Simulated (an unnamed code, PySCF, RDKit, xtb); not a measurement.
# PN3H6: from the formula to a structure

Task: start from the formula PN3H6, draw up candidate structures, narrow them down in stages, and characterise the one that lies lowest at 298.15 K.

The funnel: GFN2-xTB relaxations, single points with a density functional, relaxations at PBE0-D3(BJ)/def2-SVP, harmonic vibrations, and a last energy at a higher level. All values are calculated.

6 further runs of the same task are left out: 6 set aside as unsound or not needed.

### 1 Possible bonding patterns

A program enumerates the bonding patterns with one Lewis structure each (two rings at most, one unusual centre or charged pair), with their diastereomers. O–O, O–halogen and N–halogen bonds and N–N–N chains are not drawn. That gives 9 candidates.

| label | SMILES | spin |
| --- | --- | --- |
| c086 | N[NH2+][P-]N | singlet |
| c134 | NN[P@H]N | singlet |
| c177 | N[P@H][N-][NH3+] | singlet |
| c420 | NP(N)N | singlet |
| c570 | N[N-][P@H2+]N | singlet |
| c654 | [NH-][P@H2+]NN | singlet |
| c729 | [NH-][NH2+][P@H]N | singlet |
| c840 | N=[PH](N)N | singlet |
| c858 | NN[P-][NH3+] | singlet |

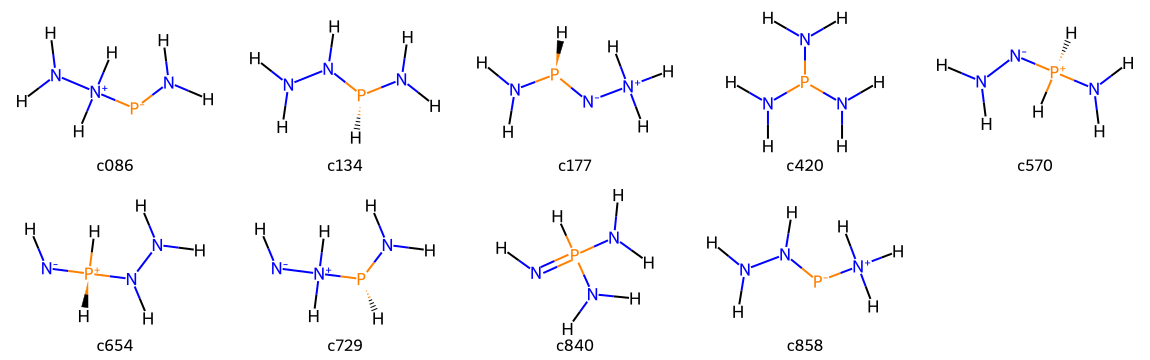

Structural formulas of the candidates.

Candidates are built by distance geometry, with a force field where one applies, in up to four conformers (letters a to d). 1 start with atoms placed at random is added, to find patterns that the rules miss.

### 2 First filter: tight binding

All 21 starts are relaxed the same way. One of them, c729b (enumerated, embedded by distance geometry and MMFF94), in full:

File start.xyz:

```xyz
10
c729b
N     -2.055007     0.084236     1.917981
N     -0.761028     0.585063     1.469131
N      0.827569     2.380856     1.423934
P     -0.852702     2.309688     1.148828
H     -1.908282    -0.927626     2.105290
H     -0.472928     0.144040     0.607395
H     -0.022712     0.498302     2.190493
H     -1.353206     2.694343     2.489137
H      1.246660     2.309292     0.523115
H      1.027318     3.310365     1.770675
```

Run with:

```sh
$ xtb start.xyz --gfn 2 --opt
```

Log (excerpt; [...] marks lines left out):

```text
* xtb version 6.7.1
[...]
          :  # basis functions                  28          :
[...]
          :  # electrons                        26          :
[...]
          :  Hamiltonian                  GFN2-xTB          :
[...]
          :  net charge                          0          :
          :  unpaired electrons                  0          :
[...]
   *** convergence criteria satisfied after 11 iterations ***
[...]
   *** GEOMETRY OPTIMIZATION CONVERGED AFTER 80 ITERATIONS ***
[...]
   *** convergence criteria satisfied after 3 iterations ***
[...]
         ::                     SUMMARY                     ::
         :::::::::::::::::::::::::::::::::::::::::::::::::::::
         :: total energy             -14.310349527011 Eh    ::
         :: gradient norm              0.000808855871 Eh/a0 ::
         :: HOMO-LUMO gap              5.191728872694 eV    ::
         ::.................................................::
         :: SCC energy               -14.432650344056 Eh    ::
         :: -> isotropic ES            0.025603381088 Eh    ::
         :: -> anisotropic ES         -0.002061458472 Eh    ::
         :: -> anisotropic XC          0.016548384288 Eh    ::
         :: -> dispersion             -0.005199981207 Eh    ::
         :: repulsion energy           0.122300817045 Eh    ::
         :: add. restraining           0.000000000000 Eh    ::
         :: total charge               0.000000000000 e     ::
         :::::::::::::::::::::::::::::::::::::::::::::::::::::
[...]
        13        2.0000           -0.3657749              -9.9532 (HOMO)
        14                         -0.1749824              -4.7615 (LUMO)
[...]
          | TOTAL ENERGY              -14.310349527011 Eh   |
          | GRADIENT NORM               0.000808855871 Eh/α |
          | HOMO-LUMO GAP               5.191728872694 eV   |
           -------------------------------------------------
[...]
```

### 3 The minima found

21 of the 21 relaxations converged; 1 ended on a minimum already found. 20 distinct structures remain:

```
label   start      SMILES after     spin  energy (kcal/mol)           note
c420a   drawn            NP(N)N  singlet                0.0               
c840a   drawn        N=[PH](N)N  singlet                8.8               
 c551  random          NN[P@H]N  singlet               34.7               
c134b   drawn          NN[P@H]N  singlet               35.2               
c729b   drawn          NN[P@H]N  singlet               35.3  bonds changed
c134c   drawn          NN[P@H]N  singlet               35.8               
c134a   drawn          NN[P@H]N  singlet               36.3               
c134d   drawn          NN[P@H]N  singlet               36.8               
c654a   drawn    [NH-][P@H2+]NN  singlet               41.6               
c654c   drawn    [NH-][P@H2+]NN  singlet               43.6               
c654b   drawn    [NH-][P@H2+]NN  singlet               44.6               
c570c   drawn     N[N-][P@H2+]N  singlet               45.1               
c570a   drawn     N[N-][P@H2+]N  singlet               46.8               
c570b   drawn     N[N-][P@H2+]N  singlet               49.1               
c729c   drawn    NN.[H]/N=P/[H]  singlet               62.3  loosely bound
c729a   drawn    NN.[H]/N=P/[H]  singlet               63.1  loosely bound
c177a   drawn  N[P@H][N-][NH3+]  singlet               69.0               
c177b   drawn  N[P@H][N-][NH3+]  singlet               74.9               
c086a   drawn      N[NH2+][P-]N  singlet               78.7               
c858a   drawn      NN[P-][NH3+]  singlet               80.1
```

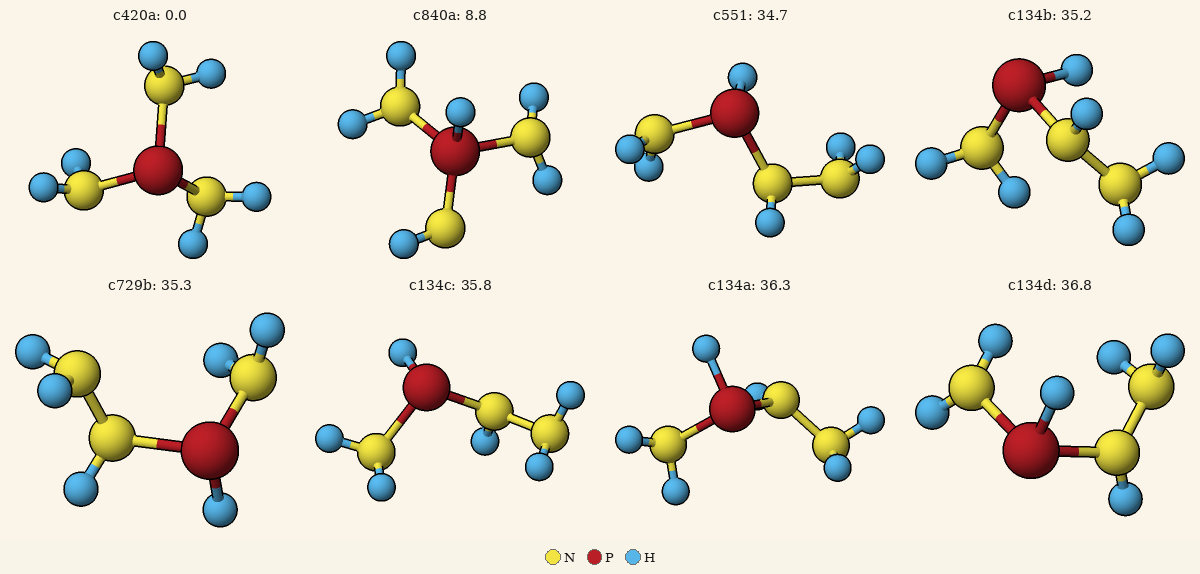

The 8 lowest minima that did not fall apart, with their GFN2-xTB energies in kcal/mol.

### 4 Single points on the low minima

A choice of the minima (the low ones first, few conformers of a pattern, up to a cap) and the lowest that fell apart get a single point at r2SCAN-D4/def2-SVP on the tight-binding geometry, and one at HF/STO-3G for comparison. The lowest singlets are also tried as triplets at the same geometry (label ending in t). The first, c420a:

File input.yaml:

```yaml
crystal:
  periodic: [false, false, false]
  atoms:
    - {symbol: "N", position_ang: [0.422007, -1.366437, 2.013004]}
    - {symbol: "N", position_ang: [0.525094, -1.596938, -0.512568]}
    - {symbol: N, position_ang: [-0.896386, 0.302088, 0.665132]}
    - {symbol: P, position_ang: [0.677009, -0.332355, 0.664290]}
    - {symbol: H, position_ang: [0.029257, -0.825481, 2.776499]}
    - {symbol: H, position_ang: [1.284219, -1.792397, 2.337799]}
    - {symbol: H, position_ang: [0.936315, -1.336753, -1.402916]}
    - {symbol: H, position_ang: [0.963565, -2.453614, -0.195076]}
    - {symbol: H, position_ang: [-1.589125, -0.420175, 0.489133]}
    - {symbol: H, position_ang: [-1.031353, 1.086990, 0.043167]}
basis:
  gaussian: {orbitals: def2-SVP}
hamiltonian: {xc: r2scan, dispersion: d4}
scf: {lower_state_search: off}
```

Run with:

```sh
$ dft run input.yaml --threads 1 --pin off --max-ram 2610MiB --events-out events.jsonl --progress --plain --runs-dir runs
```

Log (excerpt; [...] marks lines left out):

```text
Warning: RAYON_NUM_THREADS=1 ignored (pool sized by the plan → 1); use --threads N
Functional definition: r2SCAN
  name "r2SCAN"
[...]
1071 factors; their error is unknown
[...]
mean field -13847.37464394 eV, -508.8816320771 hartree, gradient 2.6e-6 eV, S^2 0.000000; 0 other end points of the search recorded, 0 dependent functions left out
reference -13847.37465290 eV, -508.8816324063 hartree; 21, 21 occupied and 69, 69 virtual orbitals, 1071 factors
Total energy: -13847.42042601 eV, -508.8833145372 hartree
Checks for a lower state left out: stability, starts, cluster_reference, orbital_swaps, neighbouring_geometries, increment
```

It took 4.2 s on 1 thread of AMD EPYC (Zen 3), shared host.

Relative energies in kcal/mol, each column from its lowest structure that stays in one piece:

```csv
label,SMILES,spin,GFN2-xTB,HF/STO-3G,r2SCAN-D4/def2-SVP
c420a,NP(N)N,singlet,0.0,0.0,0.0
c840a,N=[PH](N)N,singlet,8.8,93.1,16.6
c134b,NN[P@H]N,singlet,35.2,21.2,35.1
c551,NN[P@H]N,singlet,34.7,26.3,40.4
c420at,NP(N)N,triplet,–,–,107.2
c840at,N=[PH](N)N,triplet,–,–,157.7
c134bt,NN[P@H]N,triplet,–,–,164.4
```

### 5 Relaxing the best candidates

3 candidates are relaxed at PBE0-D3(BJ)/def2-SVP (chosen among the lowest in one piece). The first, c420a:

File input.yaml:

```yaml
crystal:
  periodic: [false, false, false]
  atoms:
    - symbol: "N"
      position_ang: [0.422007, -1.366437, 2.013004]
    - symbol: "N"
      position_ang: [0.525094, -1.596938, -0.512568]
    - symbol: "N"
      position_ang: [-0.896386, 0.302088, 0.665132]
    - symbol: P
      position_ang: [0.677009, -0.332355, 0.664290]
    - symbol: H
      position_ang: [0.029257, -0.825481, 2.776499]
    - symbol: H
      position_ang: [1.284219, -1.792397, 2.337799]
    - symbol: H
      position_ang: [0.936315, -1.336753, -1.402916]
    - symbol: H
      position_ang: [0.963565, -2.453614, -0.195076]
    - symbol: H
      position_ang: [-1.589125, -0.420175, 0.489133]
    - symbol: H
      position_ang: [-1.031353, 1.086990, 0.043167]
basis:
  gaussian:
    orbitals: def2-SVP
hamiltonian:
  xc: pbe0
  dispersion: d3bj
scf:
  lower_state_search: "off"
relax:
  f_tol: 0.003
```

Run with:

```sh
$ dft run input.yaml --threads 1 --pin off --max-ram 2610MiB --events-out events.jsonl --progress --plain --runs-dir runs
```

Log (excerpt; [...] marks lines left out):

```text
Warning: RAYON_NUM_THREADS=1 ignored (pool sized by the plan → 1); use --threads N
[...]
Functional definition: PBE0
  name "PBE0"
[...]
985 factors; integrals over basis functions are off by at most 3.7e-4 eV
[...]
mean field -13841.97767970 eV, -508.6832972996 hartree, gradient 8.4e-6 eV, S^2 0.000000; 0 other end points of the search recorded, 0 dependent functions left out
[...]
Atom 6 at     1.523782    -1.520805    -1.188295 Å, force     0.002773     0.000305    -0.002334 eV/Å
Atom 7 at     0.323686    -2.414141    -0.374491 Å, force    -0.000419    -0.001209     0.000356 eV/Å
Atom 8 at    -1.692321    -0.439844     0.677620 Å, force    -0.000370    -0.000062     0.000082 eV/Å
Atom 9 at    -1.186341     1.027535     0.039535 Å, force     0.000277    -0.000227     0.000892 eV/Å
Dipole moment:     0.047392    -0.216823    -0.052010 e Å
Checks for a lower state left out: stability, starts, cluster_reference, orbital_swaps, neighbouring_geometries, increment
```

Run time: 90 s. Hardware: 1 thread of AMD EPYC (Zen 3), shared host.

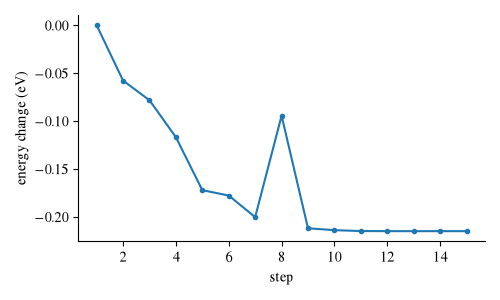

Energy along the run, all evaluated steps.

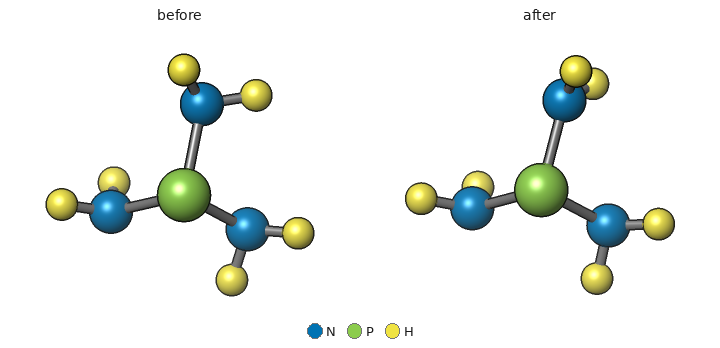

Before and after, at one scale.

After the run. Bond lengths: N1–P4 1.746 Å, N2–P4 1.702 Å, N3–P4 1.707 Å, N1–H5 1.019 Å, N1–H6 1.019 Å, N2–H7 1.012 Å, N2–H8 1.017 Å, N3–H9 1.019 Å, N3–H10 1.015 Å. Some angles: N1–P4–N2 97.0°, N1–P4–N3 93.1°, N2–P4–N3 107.9°, P4–N1–H5 110.5°, P4–N1–H6 111.2°, P4–N2–H7 118.0°, P4–N2–H8 119.6°, P4–N3–H9 116.3°, P4–N3–H10 114.2°, H5–N1–H6 107.9°.

### 6 After refinement

```csv
label,spin,r2SCAN-D4/def2-SVP (kcal/mol),"PBE0-D3(BJ)/def2-SVP, relaxed (kcal/mol)",time
c420a,singlet,0.0,0.0,90 s
c840a,singlet,16.6,18.3,99 s
c134b,singlet,35.1,35.8,96 s
```

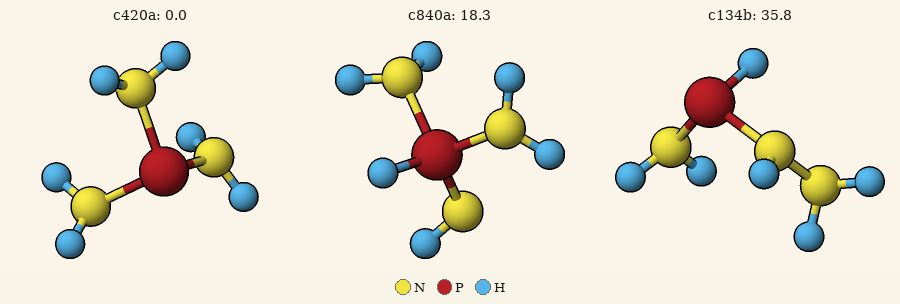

The relaxed structures, with energies at PBE0-D3(BJ)/def2-SVP in kcal/mol.

### 7 Harmonic analysis of the finalists

The lowest few in one piece go on as finalists. Harmonic vibrations at PBE0-D3(BJ)/def2-SVP test each finalist and give the zero-point energy and the thermal terms. The first, c420a:

File input.yaml:

```yaml
crystal:
  periodic: [false, false, false]
  atoms:
    - {symbol: N, position_ang: [0.459530, -1.321992, 1.986999]}
    - {symbol: N, position_ang: [0.718606, -1.498343, -0.575743]}
    - {symbol: "N", position_ang: [-0.968155, 0.277553, 0.687867]}
    - {symbol: P, position_ang: [0.644844, -0.273268, 0.603533]}
    - {symbol: H, position_ang: [0.159213, -0.789048, 2.801877]}
    - {symbol: H, position_ang: [1.337759, -1.782718, 2.219563]}
    - {symbol: H, position_ang: [1.523782, -1.520805, -1.188295]}
    - {symbol: H, position_ang: [0.323686, -2.414141, -0.374491]}
    - {symbol: H, position_ang: [-1.692321, -0.439844, 0.677620]}
    - {symbol: H, position_ang: [-1.186341, 1.027535, 0.039535]}
basis:
  gaussian:
    orbitals: def2-SVP
hamiltonian:
  xc: pbe0
  dispersion: d3bj
scf:
  lower_state_search: "off"
phonons: {}
```

Run with:

```sh
$ dft run input.yaml --threads 1 --pin off --max-ram 2610MiB --events-out events.jsonl --progress --plain --runs-dir runs
```

Log (excerpt; [...] marks lines left out):

```text
Warning: RAYON_NUM_THREADS=1 ignored (pool sized by the plan → 1); use --threads N
[... 2 set-up lines as earlier in the session ...]
[...]
986 factors; integrals over basis functions are off by at most 2.7e-4 eV
[...]
mean field -13842.19402336 eV, -508.6912477826 hartree, gradient 5.7e-6 eV, S^2 0.000000; 0 other end points of the search recorded, 0 dependent functions left out
[...]
Atom 9 at    -1.186341     1.027535     0.039535 Å, force     0.000241    -0.000240     0.000915 eV/Å
Dipole moment:     0.047394    -0.216827    -0.052010 e Å
Vibrations: 157.65 240.52 262.49 317.39 361.24 422.98 469.07 580.36 715.72 784.94 814.70 846.24 892.66 996.62 1035.95 1531.40 1547.78 1563.38 3542.14 3545.56 3565.75 3642.54 3675.01 3716.68 cm⁻¹, zero-point energy 2.183906 eV
Checks for a lower state left out: stability, starts, cluster_reference, orbital_swaps, neighbouring_geometries, increment
```

Wall time 3 min (1 thread of AMD EPYC (Zen 3), shared host).

### 8 Thermal terms of the finalists

At 298.15 K and 1 atm, ideal gas, rigid rotor and harmonic oscillator:

| label | SMILES | spin | point group | lowest mode (cm⁻¹) | zero-point (kcal/mol) | G − E (kcal/mol) |
| --- | --- | --- | --- | --- | --- | --- |
| c420a | NP(N)N | singlet | C1 | 158 | 50.4 | 31.9 |
| c840a | N=[PH](N)N | singlet | C1 | 178 | 49.1 | 30.9 |
| c134b | NN[P@H]N | singlet | C1 | 118 | 50.6 | 32.2 |

Chiral structures get −RT ln 2 for their mirror image.

### 9 Energies at the top level

Each finalist gets a single point at CCSD(T)/def2-SVP + MP2/def2-TZVPP - MP2/def2-SVP.

c420a, CCSD(T)/def2-SVP:

Edit input.yaml of step 7 so:

```diff
@@ -4,3 +4,3 @@
     - {symbol: N, position_ang: [0.459530, -1.321992, 1.986999]}
-    - {symbol: N, position_ang: [0.718606, -1.498343, -0.575743]}
+    - {symbol: "N", position_ang: [0.718606, -1.498343, -0.575743]}
     - {symbol: "N", position_ang: [-0.968155, 0.277553, 0.687867]}
@@ -16,7 +16,5 @@
     orbitals: def2-SVP
-hamiltonian:
-  xc: pbe0
-  dispersion: d3bj
-scf:
-  lower_state_search: "off"
-phonons: {}
+correlation:
+  method: ccsd_t
+  frozen_orbitals: {H: 0, "N": 1, P: 5}
+total_charge: 0
```

Run with:

```sh
$ dft run input.yaml --threads 1 --pin off --max-ram 2610MiB --events-out events.jsonl --progress --plain --runs-dir runs
```

Log (excerpt; [...] marks lines left out):

```text
Warning: RAYON_NUM_THREADS=1 ignored (pool sized by the plan → 1); use --threads N
Functional definition: HF
  name "HF"
[...]
900 factors; integrals over basis functions are off by at most 9.7e-4 eV
[...]
mean field -13806.18642192 eV, -507.3679928365 hartree, gradient 2.7e-6 eV, S^2 0.000000; 0 other end points of the search recorded, 0 dependent functions left out
8 core orbitals not correlated: weight in the atoms' cores, before any rotation towards them, 1.000 or more for the frozen orbitals, at most 0.000 for the correlated occupied ones
reference -13806.18642192 eV, -507.3679928365 hartree; 13, 13 occupied and 69, 69 virtual orbitals, 900 factors
second order -17.19296387 eV of doubles, -0.00000000 eV of singles
cycle   1  -17.80448272 eV  change   -6.1e-1 eV  update   8.7e-2
[...]
cycle   9  -18.32123812 eV  change    6.1e-6 eV  update   1.6e-5
perturbative correction -0.50330249 eV, -0.0184960253 hartree
Total energy: -13825.01096253 eV, -508.0597819440 hartree
```

Run time: 8.7 s. Hardware: 1 thread of AMD EPYC (Zen 3), shared host.

### 10 c420a at MP2/def2-TZVPP

File input.yaml:

```yaml
crystal:
  periodic: [false, false, false]
  atoms:
    - symbol: N
      position_ang: [0.459530, -1.321992, 1.986999]
    - symbol: "N"
      position_ang: [0.718606, -1.498343, -0.575743]
    - symbol: "N"
      position_ang: [-0.968155, 0.277553, 0.687867]
    - symbol: P
      position_ang: [0.644844, -0.273268, 0.603533]
    - symbol: H
      position_ang: [0.159213, -0.789048, 2.801877]
    - symbol: H
      position_ang: [1.337759, -1.782718, 2.219563]
    - symbol: H
      position_ang: [1.523782, -1.520805, -1.188295]
    - symbol: H
      position_ang: [0.323686, -2.414141, -0.374491]
    - symbol: H
      position_ang: [-1.692321, -0.439844, 0.677620]
    - symbol: H
      position_ang: [-1.186341, 1.027535, 0.039535]
basis:
  gaussian:
    orbitals: def2-TZVPP
correlation:
  method: mp2
  frozen_orbitals: {H: 0, "N": 1, P: 5}
```

Run with:

```sh
$ dft run input.yaml --threads 1 --pin off --max-ram 2610MiB --events-out events.jsonl --progress --plain --runs-dir runs
```

Log (excerpt; [...] marks lines left out):

```text
Warning: RAYON_NUM_THREADS=1 ignored (pool sized by the plan → 1); use --threads N
[... 2 set-up lines as earlier in the session ...]
[...]
1291 factors; integrals over basis functions are off by at most 9.4e-4 eV
[...]
mean field -13815.35084716 eV, -507.7047792519 hartree, gradient 4.0e-6 eV, S^2 0.000000; 0 other end points of the search recorded, 0 dependent functions left out
8 core orbitals not correlated: weight in the atoms' cores, before any rotation towards them, 1.000 or more for the frozen orbitals, at most 0.000 for the correlated occupied ones
reference -13815.35084716 eV, -507.7047792519 hartree; 13, 13 occupied and 198, 198 virtual orbitals, 1291 factors
second order -21.78708794 eV of doubles, -0.00000000 eV of singles
Total energy: -13837.13793510 eV, -508.5054399660 hartree
```

Run time: 8.1 s. Hardware: 1 thread of AMD EPYC (Zen 3), shared host.

### 11 c840a at CCSD(T)/def2-SVP

File input.yaml:

```yaml
crystal:
  periodic: [false, false, false]
  atoms:
    - {symbol: "N", position_ang: [-1.510978, -1.284141, 0.366767]}
    - {symbol: N, position_ang: [0.868401, -2.223099, 0.830648]}
    - {symbol: N, position_ang: [0.875871, 0.343203, 0.422107]}
    - {symbol: P, position_ang: [-0.133880, -0.908486, 0.995603]}
    - {symbol: H, position_ang: [-2.298277, -0.722888, 0.683043]}
    - {symbol: H, position_ang: [-0.111127, -0.498124, 2.364660]}
    - {symbol: H, position_ang: [0.434244, -3.044688, 0.427684]}
    - {symbol: H, position_ang: [1.841828, -2.072767, 0.600636]}
    - {symbol: H, position_ang: [0.635521, 1.259338, 0.795033]}
    - {symbol: H, position_ang: [0.895359, 0.391188, -0.596264]}
basis:
  gaussian: {orbitals: def2-SVP}
total_charge: 0
correlation: {method: ccsd_t, frozen_orbitals: {H: 0, "N": 1, P: 5}}
```

Run with:

```sh
$ dft run input.yaml --threads 1 --pin off --max-ram 2610MiB --events-out events.jsonl --progress --plain --runs-dir runs
```

Log (excerpt; [...] marks lines left out):

```text
Warning: RAYON_NUM_THREADS=1 ignored (pool sized by the plan → 1); use --threads N
[... 2 set-up lines as earlier in the session ...]
[...]
901 factors; integrals over basis functions are off by at most 1.2e-3 eV
[...]
mean field -13805.33262108 eV, -507.3366162342 hartree, gradient 1.8e-6 eV, S^2 0.000000; 0 other end points of the search recorded, 0 dependent functions left out
8 core orbitals not correlated: weight in the atoms' cores, before any rotation towards them, 1.000 or more for the frozen orbitals, at most 0.000 for the correlated occupied ones
reference -13805.33262108 eV, -507.3366162342 hartree; 13, 13 occupied and 69, 69 virtual orbitals, 901 factors
second order -17.28839342 eV of doubles, -0.00000000 eV of singles
cycle   1  -17.76356935 eV  change   -4.8e-1 eV  update   9.4e-2
[...]
cycle   9  -18.29359998 eV  change    1.8e-6 eV  update   1.9e-5
perturbative correction -0.52783532 eV, -0.0193975903 hartree
Total energy: -13824.15405638 eV, -508.0282912238 hartree
```

It took 8.7 s on 1 thread of AMD EPYC (Zen 3), shared host.

(Continued in part 2 of 2.)
